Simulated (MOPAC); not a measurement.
# Energy and gradient calculation of C4H9B

- system: C4H9B
- method: PM6, closed shell (MOPAC 23.2.5)

The geometry: force field.

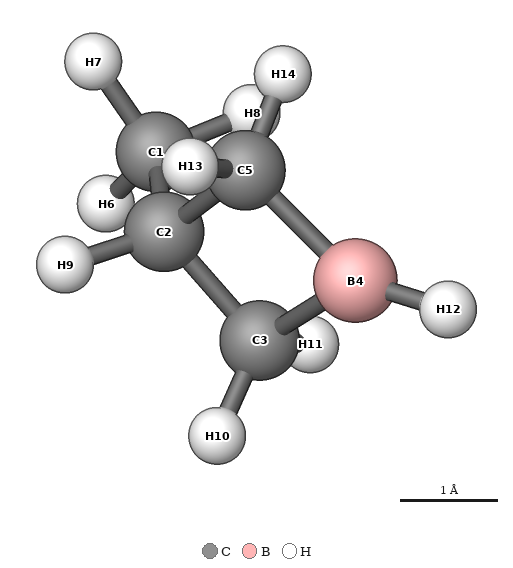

Fig. 1: The structure (ball-and-stick view, seen at a tilt; atoms are numbered from 1 in the order of the input). Bond lengths as drawn: B–C 1.61 to 1.72 Å, B–H 1.13 Å, C–C 1.47 to 1.51 Å and C–H 1.07 to 1.15 Å.

Key numbers

```csv
quantity,value
outcome,converged
total energy,−24.495523 hartree
dispersion energy,0.000000 hartree
heat of formation,20.04 kcal/mol
basis functions,29
largest force,5.141 eV/Å
HOMO,−9.21 eV
LUMO,0.34 eV
dipole moment,0.45 D
hardware,"1 thread of Arm Neoverse N1, 60 GiB of memory available, shared host"
peak memory,0.071 GiB
```

Notes

MOPAC's energies along a path are heats of formation.

Input (calc.mop)
```
PM6 1SCF BONDS GRADIENTS DISP AUX(PRECISION=6) THREADS=1
C4H9B, PM6

C     -1.258900 1     0.911500 1    -0.385900 1
C     -0.388000 1     0.108300 1     0.486100 1
C     -0.115500 1    -1.253200 1    -0.093800 1
B      1.565700 1    -0.928900 1    -0.214300 1
C      1.073900 1     0.488600 1     0.370300 1
H     -2.329200 1     0.537600 1    -0.392800 1
H     -1.333000 1     1.993400 1     0.005300 1
H     -0.900500 1     1.010900 1    -1.452700 1
H     -0.734100 1     0.079600 1     1.583500 1
H     -0.273400 1    -2.068700 1     0.673500 1
H     -0.552700 1    -1.450700 1    -1.052100 1
H      2.492100 1    -1.483800 1    -0.549500 1
H      1.484400 1     0.699300 1     1.367400 1
H      1.256200 1     1.326900 1    -0.316300 1
```

Command:
```bash
mopac calc.mop
```

The program's output
```
MOPAC v23.2.5
PM6 CALCULATION RESULTS

 *  PM6        - The PM6 Hamiltonian to be used
 *  1SCF       - DO 1 SCF AND THEN STOP
 *  THREADS=1  - MULTI-THREADING NOT USED
 *  AUX        - OUTPUT AUXILIARY INFORMATION
 *  GRADIENTS  - ALL GRADIENTS TO BE PRINTED
 *  DISP       - PRINT DISPERSION AND HYDROGEN BOND ENERGIES
 *  BONDS      - FINAL BOND-ORDER MATRIX TO BE PRINTED
PM6 1SCF BONDS GRADIENTS DISP AUX(PRECISION=6) THREADS=1
 C4H9B, PM6

   ATOM   CHEMICAL          X               Y               Z
  NUMBER   SYMBOL      (ANGSTROMS)     (ANGSTROMS)     (ANGSTROMS)

     1       C         -1.25890000  *   0.91150000  *  -0.38590000  *
     2       C         -0.38800000  *   0.10830000  *   0.48610000  *
     3       C         -0.11550000  *  -1.25320000  *  -0.09380000  *
     4       B          1.56570000  *  -0.92890000  *  -0.21430000  *
     5       C          1.07390000  *   0.48860000  *   0.37030000  *
     6       H         -2.32920000  *   0.53760000  *  -0.39280000  *
     7       H         -1.33300000  *   1.99340000  *   0.00530000  *
     8       H         -0.90050000  *   1.01090000  *  -1.45270000  *
     9       H         -0.73410000  *   0.07960000  *   1.58350000  *
    10       H         -0.27340000  *  -2.06870000  *   0.67350000  *
    11       H         -0.55270000  *  -1.45070000  *  -1.05210000  *
    12       H          2.49210000  *  -1.48380000  *  -0.54950000  *
    13       H          1.48440000  *   0.69930000  *   1.36740000  *
    14       H          1.25620000  *   1.32690000  *  -0.31630000  *

          CARTESIAN COORDINATES

    NO.       ATOM           X           Y           Z

     1         C         -1.2589      0.9115     -0.3859
     2         C         -0.3880      0.1083      0.4861
     3         C         -0.1155     -1.2532     -0.0938
     4         B          1.5657     -0.9289     -0.2143
     5         C          1.0739      0.4886      0.3703
     6         H         -2.3292      0.5376     -0.3928
     7         H         -1.3330      1.9934      0.0053
     8         H         -0.9005      1.0109     -1.4527
     9         H         -0.7341      0.0796      1.5835
    10         H         -0.2734     -2.0687      0.6735
    11         H         -0.5527     -1.4507     -1.0521
    12         H          2.4921     -1.4838     -0.5495
    13         H          1.4844      0.6993      1.3674
    14         H          1.2562      1.3269     -0.3163

           Empirical Formula: C4 H9 B  =    14 atoms

      MOLECULAR POINT GROUP   :   Cs

      RHF CALCULATION, NO. OF DOUBLY OCCUPIED LEVELS = 14

 -------------------------------------------------------------------------------
 PM6 1SCF BONDS GRADIENTS DISP AUX(PRECISION=6) THREADS=1
 C4H9B, PM6

     1SCF WAS SPECIFIED, SO BFGS WAS NOT USED
     SCF FIELD WAS ACHIEVED

                              PM6 CALCULATION

          FINAL HEAT OF FORMATION =         20.04388 KCAL/MOL =      83.86361 KJ/MOL

          TOTAL ENERGY            =     -15371.17249 KCAL/MOL = ELECTRONIC ENERGY + CORE-CORE REPULSION
          ENERGY OF ATOMS         =      15391.21637 KCAL/MOL
                              SUM =         20.04388 KCAL/MOL
          DISPERSION ENERGY       =          0.00000 KCAL/MOL
                              SUM =         20.04388 KCAL/MOL = FINAL HEAT OF FORMATION

          TOTAL ENERGY            =       -666.55713 EV
          ELECTRONIC ENERGY       =      -2805.75317 EV
          CORE-CORE REPULSION     =       2139.19604 EV
          COSMO AREA              =        122.62 SQUARE ANGSTROMS
          COSMO VOLUME            =        112.51 CUBIC ANGSTROMS

          GRADIENT NORM           =        182.40236          =       48.74908 PER ATOM
          IONIZATION POTENTIAL    =          9.213855 EV
          HOMO LUMO ENERGIES (EV) =         -9.214  0.344
          NO. OF FILLED LEVELS    =         14
          MOLECULAR WEIGHT        =         67.9251         POINT GROUP:  Cs

          MOLECULAR DIMENSIONS (Angstroms)

            Atom       Atom       Distance
            H    12    H     6     5.23025
            H    14    H    10     3.85140
            H    11    H    13     3.07765

          SCF CALCULATIONS        =          1

          WALL-CLOCK TIME         =      0.020 SECONDS
          COMPUTATION TIME        =      0.016 SECONDS

          LARGEST ATOMIC GRADIENTS

          Atom     Label                     Cartesian Gradients           Cartesian Coordinates       |Gradient|
                                           X          Y          Z        X          Y          Z

             4       B                 112.044    -30.134    -24.406    1.56570   -0.92890   -0.21430    118.564
             3       C                 -52.431     55.778    -12.431   -0.11550   -1.25320   -0.09380     77.555
             1       C                  48.491    -55.598     17.202   -1.25890    0.91150   -0.38590     75.753
             5       C                 -47.981    -17.724     -9.925    1.07390    0.48860    0.37030     52.104
             2       C                 -13.434     16.917    -21.374   -0.38800    0.10830    0.48610     30.390
             7       H                  -1.225     25.704     10.911   -1.33300    1.99340    0.00530     27.950
            12       H                 -22.698     11.938      7.350    2.49210   -1.48380   -0.54950     26.678
            10       H                   0.596     -9.818     22.210   -0.27340   -2.06870    0.67350     24.290
             9       H                  -2.274     -1.672     22.927   -0.73410    0.07960    1.58350     23.100
             6       H                 -21.028     -5.191      2.997   -2.32920    0.53760   -0.39280     21.866

       FINAL  POINT  AND  DERIVATIVES

   PARAMETER     ATOM    TYPE            VALUE        GRADIENT
      1          1  C    CARTESIAN X    -1.258900     48.490897  KCAL/ANGSTROM
      2          1  C    CARTESIAN Y     0.911500    -55.598428  KCAL/ANGSTROM
      3          1  C    CARTESIAN Z    -0.385900     17.202101  KCAL/ANGSTROM
      4          2  C    CARTESIAN X    -0.388000    -13.433977  KCAL/ANGSTROM
      5          2  C    CARTESIAN Y     0.108300     16.917376  KCAL/ANGSTROM
      6          2  C    CARTESIAN Z     0.486100    -21.374157  KCAL/ANGSTROM
      7          3  C    CARTESIAN X    -0.115500    -52.430986  KCAL/ANGSTROM
      8          3  C    CARTESIAN Y    -1.253200     55.778161  KCAL/ANGSTROM
      9          3  C    CARTESIAN Z    -0.093800    -12.431288  KCAL/ANGSTROM
     10          4  B    CARTESIAN X     1.565700    112.043663  KCAL/ANGSTROM
     11          4  B    CARTESIAN Y    -0.928900    -30.134314  KCAL/ANGSTROM
     12          4  B    CARTESIAN Z    -0.214300    -24.406075  KCAL/ANGSTROM
     13          5  C    CARTESIAN X     1.073900    -47.980707  KCAL/ANGSTROM
     14          5  C    CARTESIAN Y     0.488600    -17.724400  KCAL/ANGSTROM
     15          5  C    CARTESIAN Z     0.370300     -9.924522  KCAL/ANGSTROM
     16          6  H    CARTESIAN X    -2.329200    -21.028044  KCAL/ANGSTROM
     17          6  H    CARTESIAN Y     0.537600     -5.190988  KCAL/ANGSTROM
     18          6  H    CARTESIAN Z    -0.392800      2.996980  KCAL/ANGSTROM
     19          7  H    CARTESIAN X    -1.333000     -1.225437  KCAL/ANGSTROM
     20          7  H    CARTESIAN Y     1.993400     25.703570  KCAL/ANGSTROM
     21          7  H    CARTESIAN Z     0.005300     10.911167  KCAL/ANGSTROM
     22          8  H    CARTESIAN X    -0.900500      7.393006  KCAL/ANGSTROM
     23          8  H    CARTESIAN Y     1.010900      5.393007  KCAL/ANGSTROM
     24          8  H    CARTESIAN Z    -1.452700    -19.386701  KCAL/ANGSTROM
     25          9  H    CARTESIAN X    -0.734100     -2.274112  KCAL/ANGSTROM
     26          9  H    CARTESIAN Y     0.079600     -1.671735  KCAL/ANGSTROM
     27          9  H    CARTESIAN Z     1.583500     22.926862  KCAL/ANGSTROM
     28         10  H    CARTESIAN X    -0.273400      0.595648  KCAL/ANGSTROM
     29         10  H    CARTESIAN Y    -2.068700     -9.818037  KCAL/ANGSTROM
     30         10  H    CARTESIAN Z     0.673500     22.209699  KCAL/ANGSTROM
     31         11  H    CARTESIAN X    -0.552700      5.456130  KCAL/ANGSTROM
     32         11  H    CARTESIAN Y    -1.450700      8.285918  KCAL/ANGSTROM
     33         11  H    CARTESIAN Z    -1.052100      3.751267  KCAL/ANGSTROM
     34         12  H    CARTESIAN X     2.492100    -22.698143  KCAL/ANGSTROM
     35         12  H    CARTESIAN Y    -1.483800     11.937604  KCAL/ANGSTROM
     36         12  H    CARTESIAN Z    -0.549500      7.349824  KCAL/ANGSTROM
     37         13  H    CARTESIAN X     1.484400     -7.874145  KCAL/ANGSTROM
     38         13  H    CARTESIAN Y     0.699300     -4.781021  KCAL/ANGSTROM
     39         13  H    CARTESIAN Z     1.367400      4.765158  KCAL/ANGSTROM
     40         14  H    CARTESIAN X     1.256200     -5.033792  KCAL/ANGSTROM
     41         14  H    CARTESIAN Y     1.326900      0.903287  KCAL/ANGSTROM
     42         14  H    CARTESIAN Z    -0.316300     -4.590314  KCAL/ANGSTROM

   ATOM   CHEMICAL          X               Y               Z
  NUMBER   SYMBOL      (ANGSTROMS)     (ANGSTROMS)     (ANGSTROMS)

     1       C         -1.25890000  *   0.91150000  *  -0.38590000  *
     2       C         -0.38800000  *   0.10830000  *   0.48610000  *
     3       C         -0.11550000  *  -1.25320000  *  -0.09380000  *
     4       B          1.56570000  *  -0.92890000  *  -0.21430000  *
     5       C          1.07390000  *   0.48860000  *   0.37030000  *
     6       H         -2.32920000  *   0.53760000  *  -0.39280000  *
     7       H         -1.33300000  *   1.99340000  *   0.00530000  *
     8       H         -0.90050000  *   1.01090000  *  -1.45270000  *
     9       H         -0.73410000  *   0.07960000  *   1.58350000  *
    10       H         -0.27340000  *  -2.06870000  *   0.67350000  *
    11       H         -0.55270000  *  -1.45070000  *  -1.05210000  *
    12       H          2.49210000  *  -1.48380000  *  -0.54950000  *
    13       H          1.48440000  *   0.69930000  *   1.36740000  *
    14       H          1.25620000  *   1.32690000  *  -0.31630000  *

                             CARTESIAN COORDINATES

   1    C       -1.258900000     0.911500000    -0.385900000
   2    C       -0.388000000     0.108300000     0.486100000
   3    C       -0.115500000    -1.253200000    -0.093800000
   4    B        1.565700000    -0.928900000    -0.214300000
   5    C        1.073900000     0.488600000     0.370300000
   6    H       -2.329200000     0.537600000    -0.392800000
   7    H       -1.333000000     1.993400000     0.005300000
   8    H       -0.900500000     1.010900000    -1.452700000
   9    H       -0.734100000     0.079600000     1.583500000
  10    H       -0.273400000    -2.068700000     0.673500000
  11    H       -0.552700000    -1.450700000    -1.052100000
  12    H        2.492100000    -1.483800000    -0.549500000
  13    H        1.484400000     0.699300000     1.367400000
  14    H        1.256200000     1.326900000    -0.316300000

           Empirical Formula: C4 H9 B  =    14 atoms

      MOLECULAR POINT GROUP   :   Cs

                  EIGENVALUES
 -28.76307 -23.70029 -22.20240 -18.88282 -15.81970 -15.41688 -14.40453 -13.84743
 -12.90920 -12.66511 -11.49585 -11.10253 -10.41665  -9.21386   0.34431   2.47217
   3.69399   4.46871   4.96558   5.35104   5.77742   5.90092   6.13426   6.29024
   6.38226   6.55161   6.81635   6.99862   7.20383

              NET ATOMIC CHARGES AND DIPOLE CONTRIBUTIONS

  ATOM NO.   TYPE          CHARGE      No. of ELECS.   s-Pop       p-Pop
    1          C          -0.490771        4.4908     1.09437     3.39640
    2          C           0.017010        3.9830     1.06280     2.92019
    3          C          -0.476226        4.4762     1.12134     3.35488
    4          B           0.204051        2.7959     1.14515     1.65080
    5          C          -0.468181        4.4682     1.11294     3.35524
    6          H           0.149297        0.8507     0.85070
    7          H           0.144027        0.8560     0.85597
    8          H           0.152019        0.8480     0.84798
    9          H           0.108701        0.8913     0.89130
   10          H           0.142451        0.8575     0.85755
   11          H           0.147718        0.8523     0.85228
   12          H           0.067161        0.9328     0.93284
   13          H           0.147163        0.8528     0.85284
   14          H           0.155580        0.8444     0.84442
 DIPOLE           X         Y         Z       TOTAL
 POINT-CHG.     0.899    -0.176    -0.124     0.924
 HYBRID        -0.494     0.375     0.094     0.627
 SUM            0.405     0.200    -0.030     0.453

          ATOMIC ORBITAL ELECTRON POPULATIONS

     Atom    s        px        py        pz
    1  C   1.09437   1.12831   1.13371   1.13437
    2  C   1.06280   0.93768   0.95887   1.02364
    3  C   1.12134   1.17151   1.06439   1.11898
    4  B   1.14515   0.78181   0.69122   0.17777
    5  C   1.11294   1.06658   1.15167   1.13699
    6  H   0.85070
    7  H   0.85597
    8  H   0.84798
    9  H   0.89130
   10  H   0.85755
   11  H   0.85228
   12  H   0.93284
   13  H   0.85284
   14  H   0.84442

          BONDING CONTRIBUTION OF EACH M.O.

  1.9587  1.9887  1.9846  1.9166  1.9932  1.8558  2.0078  1.9430  1.9791  1.9689
  2.0421  1.9819  2.0354  1.9651 -0.2462 -2.1464 -1.8209 -1.9880 -1.9471 -1.9334
 -1.9699 -1.9680 -1.9759 -1.9308 -1.9247 -1.9471 -1.9480 -1.9293 -1.9452

            (VALENCIES)   BOND ORDERS

     1  C     (3.930)     2  C 1.007     7  H 0.970     8  H 0.969     6  H 0.969

     2  C     (3.976)     1  C 1.007     3  C 0.996     5  C 0.994     9  H 0.971

     3  C     (3.930)     2  C 0.996     4  B 0.979    11  H 0.960    10  H 0.959    12  H 0.015

     4  B     (3.018)     5  C 1.006     3  C 0.979    12  H 0.959    13  H 0.019    14  H 0.019    10  H 0.014
                         11  H 0.012

     5  C     (3.936)     4  B 1.006     2  C 0.994    13  H 0.952    14  H 0.949    12  H 0.015

     6  H     (0.978)     1  C 0.969

     7  H     (0.979)     1  C 0.970

     8  H     (0.977)     1  C 0.969

     9  H     (0.988)     2  C 0.971

    10  H     (0.980)     3  C 0.959     4  B 0.014

    11  H     (0.978)     3  C 0.960     4  B 0.012

    12  H     (0.995)     4  B 0.959     5  C 0.015     3  C 0.015

    13  H     (0.978)     5  C 0.952     4  B 0.019

    14  H     (0.976)     5  C 0.949     4  B 0.019

 *                    *
 * JOB ENDED NORMALLY *
 *                    *

 TOTAL JOB TIME:             0.03 SECONDS

 == MOPAC DONE ==
```

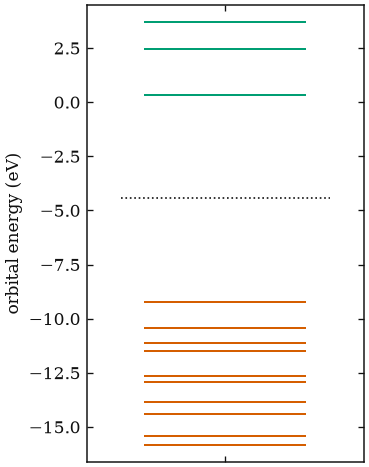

Fig. 2: Orbital energies near the frontier; the dotted line parts filled from empty levels, and levels within 0.02 eV of each other stand side by side. Highest filled −9.21 eV, lowest empty 0.34 eV, 9.55 eV apart.
